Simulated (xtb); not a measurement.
**Run report: CH₆OSSi, ts calculation (part 1 of 2)**

The run: ts calculation of CH₆OSSi, SMILES OC([SiH3])S. Method and program: GFN2-xTB (xtb 6.7.1).

The geometry was optimised with GFN2-xTB.

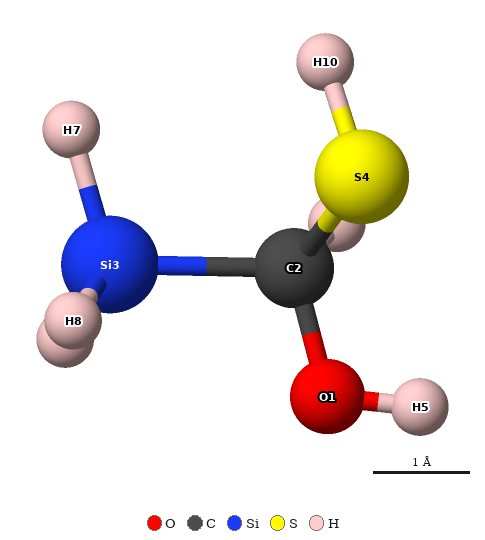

*The structure (ball-and-stick view, seen at a tilt; atoms are numbered from 1 in the order of the input).*

### Input file (input.xyz)
```
10
CH6OSSi
O     -1.653580     0.348370    -0.278650
C     -0.281070     0.521740    -0.184160
Si     0.342440    -0.899360     0.943840
S      0.492500     0.383620    -1.878480
H     -2.049970     1.023610    -0.845420
H     -0.023630     1.532320     0.156850
H      1.796210    -0.748200     1.057400
H     -0.022750    -2.142740     0.279340
H     -0.319100    -0.726400     2.233480
H      1.718960     0.707040    -1.484200
```

### File product.xyz
```
10

O      0.712585     0.670643     0.901884
C     -0.222575     0.452347    -0.106239
Si    -1.342161     2.007767    -0.167831
S      0.587445     0.146694    -1.735472
H      1.281142    -0.102032     1.016968
H     -0.786943    -0.473099     0.056451
H     -2.315442     1.798757    -1.237895
H     -0.459425     3.136109    -0.459136
H     -1.965548     2.129771     1.146026
H      1.137771     1.351223    -1.861175
```

### File xcontrol
```
$chrg 0
$spin 0
$path
   nrun=1
   npoint=25
   anopt=3
   kpush=0.001
   kpull=-0.015
   ppull=0.05
   alp=1.2
$end
```

Run as:
```bash
xtb input.xyz --path product.xyz --gfn 2 --input xcontrol --parallel 1 > xtb.out 2> xtb.err
```

### What the program printed
```
* xtb version 6.7.1
   ID    Z sym.   atoms
    1    8 O      1
    2    6 C      2
    3   14 Si     3
    4   16 S      4
    5    1 H      5-10

           -------------------------------------------------
          |                Calculation Setup                |
           -------------------------------------------------

          program call               : xtb input.xyz --path product.xyz --gfn 2 --input xcontrol --parallel 1
          coordinate file            : input.xyz
          omp threads                :                     1

           -------------------------------------------------
          |                 G F N 2 - x T B                 |
           -------------------------------------------------

      * Hamiltonian:
        H0-scaling (s, p, d)           1.850000    2.230000    2.230000
        zeta-weighting                 0.500000
      * Dispersion:
        s8                             2.700000
        a1                             0.520000
        a2                             5.000000
        s9                             5.000000
      * Repulsion:
        kExp                           1.500000    1.000000
        rExp                           1.000000
      * Coulomb:
        alpha                          2.000000
        third order                    shell-resolved
        anisotropic                    true
        a3                             3.000000
        a5                             4.000000
        cn-shift                       1.200000
        cn-exp                         4.000000
        max-rad                        5.000000

          ...................................................
          :                      SETUP                      :
          :.................................................:
          :  # basis functions                  34          :
          :  # atomic orbitals                  32          :
          :  # shells                           16          :
          :  # electrons                        26          :
          :  max. iterations                   250          :
          :  Hamiltonian                  GFN2-xTB          :
          :  restarted?                      false          :
          :  GBSA solvation                  false          :
          :  PC potential                    false          :
          :  electronic temp.          300.0000000     K    :
          :  accuracy                    1.0000000          :
          :  -> integral cutoff          0.2500000E+02      :
          :  -> integral neglect         0.1000000E-07      :
          :  -> SCF convergence          0.1000000E-05 Eh   :
          :  -> wf. convergence          0.1000000E-03 e    :
          :  Broyden damping             0.4000000          :
          :  net charge                          0          :
          :  unpaired electrons                  0          :
          ...................................................

 iter      E             dE          RMSdq      gap      omega  full diag
   1    -14.2403351 -0.142403E+02  0.671E+00    4.65       0.0  T
   2    -14.3110494 -0.707143E-01  0.365E+00    3.96       1.0  T
   3    -14.3129946 -0.194523E-02  0.184E+00    4.04       1.0  T
   4    -14.3134834 -0.488728E-03  0.985E-01    3.95       1.0  T
   5    -14.3134481  0.352737E-04  0.190E-01    3.99       1.0  T
   6    -14.3135592 -0.111129E-03  0.127E-01    3.97       1.0  T
   7    -14.3135650 -0.578141E-05  0.372E-02    3.97       1.0  T
   8    -14.3135717 -0.673201E-05  0.142E-02    3.97       2.2  T
   9    -14.3135718 -0.908822E-07  0.428E-03    3.97       7.4  T
  10    -14.3135718 -0.176133E-08  0.134E-03    3.97      23.6  T
  11    -14.3135718 -0.385438E-08  0.489E-04    3.97      64.7  T
  12    -14.3135718 -0.209637E-09  0.971E-05    3.97     325.7  T

   *** convergence criteria satisfied after 12 iterations ***

         #    Occupation            Energy/Eh            Energy/eV
      -------------------------------------------------------------
         1        2.0000           -0.7473917             -20.3376
       ...           ...                  ...                  ...
         7        2.0000           -0.5057344             -13.7617
         8        2.0000           -0.4803715             -13.0716
         9        2.0000           -0.4450834             -12.1113
        10        2.0000           -0.4429694             -12.0538
        11        2.0000           -0.4302279             -11.7071
        12        2.0000           -0.4192876             -11.4094
        13        2.0000           -0.3652290              -9.9384 (HOMO)
        14                         -0.2192168              -5.9652 (LUMO)
        15                         -0.1944402              -5.2910
        16                         -0.1911725              -5.2021
        17                         -0.1831000              -4.9824
        18                         -0.1252501              -3.4082
       ...                                ...                  ...
        32                          0.6877648              18.7150
      -------------------------------------------------------------
                  HL-Gap            0.1460121 Eh            3.9732 eV
             Fermi-level           -0.2922229 Eh           -7.9518 eV

 SCC (total)                   0 d,  0 h,  0 min,  0.005 sec
 SCC setup                      ...        0 min,  0.000 sec (  1.625%)
 Dispersion                     ...        0 min,  0.000 sec (  0.808%)
 classical contributions        ...        0 min,  0.000 sec (  0.338%)
 integral evaluation            ...        0 min,  0.001 sec ( 15.100%)
 iterations                     ...        0 min,  0.002 sec ( 52.772%)
 molecular gradient             ...        0 min,  0.001 sec ( 27.994%)
 printout                       ...        0 min,  0.000 sec (  1.157%)

         :::::::::::::::::::::::::::::::::::::::::::::::::::::
         ::                     SUMMARY                     ::
         :::::::::::::::::::::::::::::::::::::::::::::::::::::
         :: total energy             -14.219509325271 Eh    ::
         :: gradient norm              0.000463088340 Eh/a0 ::
         :: HOMO-LUMO gap              3.973192305074 eV    ::
         ::.................................................::
         :: SCC energy               -14.313566291245 Eh    ::
         :: -> isotropic ES            0.040150635250 Eh    ::
         :: -> anisotropic ES          0.000939203170 Eh    ::
         :: -> anisotropic XC          0.001326623634 Eh    ::
         :: -> dispersion             -0.006148315311 Eh    ::
         :: repulsion energy           0.094056965973 Eh    ::
         :: add. restraining           0.000000000000 Eh    ::
         :: total charge              -0.000000000000 e     ::
         :::::::::::::::::::::::::::::::::::::::::::::::::::::

           -------------------------------------------------
          |                Property Printout                |
           -------------------------------------------------

    * Orbital Energies and Occupations

         #    Occupation            Energy/Eh            Energy/eV
      -------------------------------------------------------------
         1        2.0000           -0.7473917             -20.3376
         2        2.0000           -0.7104481             -19.3323
         3        2.0000           -0.7036445             -19.1471
         4        2.0000           -0.6113810             -16.6365
         5        2.0000           -0.5785153             -15.7422
         6        2.0000           -0.5341048             -14.5337
         7        2.0000           -0.5057344             -13.7617
         8        2.0000           -0.4803715             -13.0716
         9        2.0000           -0.4450834             -12.1113
        10        2.0000           -0.4429694             -12.0538
        11        2.0000           -0.4302279             -11.7071
        12        2.0000           -0.4192876             -11.4094
        13        2.0000           -0.3652290              -9.9384 (HOMO)
        14                         -0.2192168              -5.9652 (LUMO)
        15                         -0.1944402              -5.2910
        16                         -0.1911725              -5.2021
        17                         -0.1831000              -4.9824
        18                         -0.1252501              -3.4082
        19                         -0.0991405              -2.6977
        20                         -0.0891318              -2.4254
        21                         -0.0217269              -0.5912
        22                         -0.0096708              -0.2632
        23                          0.0136545               0.3716
        24                          0.1221596               3.3241
       ...                                ...                  ...
        32                          0.6877648              18.7150
      -------------------------------------------------------------
                  HL-Gap            0.1460121 Eh            3.9732 eV
             Fermi-level           -0.2922229 Eh           -7.9518 eV

     #   Z          covCN         q      C6AA      α(0)
     1   8 O        1.682    -0.429    21.400     6.245
     2   6 C        3.610     0.060    20.063     6.468
     3  14 Si       3.719     0.458    98.110    18.965
     4  16 S        1.970    -0.330   155.430    20.983
     5   1 H        0.805     0.297     0.731     1.343
     6   1 H        0.924    -0.001     3.075     2.742
     7   1 H        0.918    -0.082     4.981     3.491
     8   1 H        0.920    -0.054     4.187     3.200
     9   1 H        0.919    -0.071     4.653     3.374
    10   1 H        0.923     0.151     1.384     1.840

 Mol. C6AA /au·bohr⁶  :       1714.639647
 Mol. C8AA /au·bohr⁸  :      62334.147680
 Mol. α(0) /au        :         68.650483

Wiberg/Mayer (AO) data.
largest (>0.10) Wiberg bond orders for each atom

 ---------------------------------------------------------------------------
     #   Z sym  total        # sym  WBO       # sym  WBO       # sym  WBO
 ---------------------------------------------------------------------------
     1   8 O    2.027 --     2 C    1.052     5 H    0.889
     2   6 C    3.881 --     1 O    1.052     6 H    0.979     4 S    0.949
                             3 Si   0.815
     3  14 Si   3.559 --     8 H    0.906     9 H    0.900     7 H    0.899
                             2 C    0.815
     4  16 S    2.014 --    10 H    0.968     2 C    0.949
     5   1 H    0.912 --     1 O    0.889
     6   1 H    1.000 --     2 C    0.979
     7   1 H    0.993 --     3 Si   0.899
     8   1 H    0.997 --     3 Si   0.906
     9   1 H    0.995 --     3 Si   0.900
    10   1 H    0.977 --     4 S    0.968
 ---------------------------------------------------------------------------

Topologies differ in total number of bonds
Writing topology from bond orders to xtbtopo.mol
```

Time and hardware: the xtb run behind this (10 atoms in its input) needed 0.48 s of wall time on one thread of AMD EPYC 9R45 (Zen 5). The host was shared, so the time is rough.
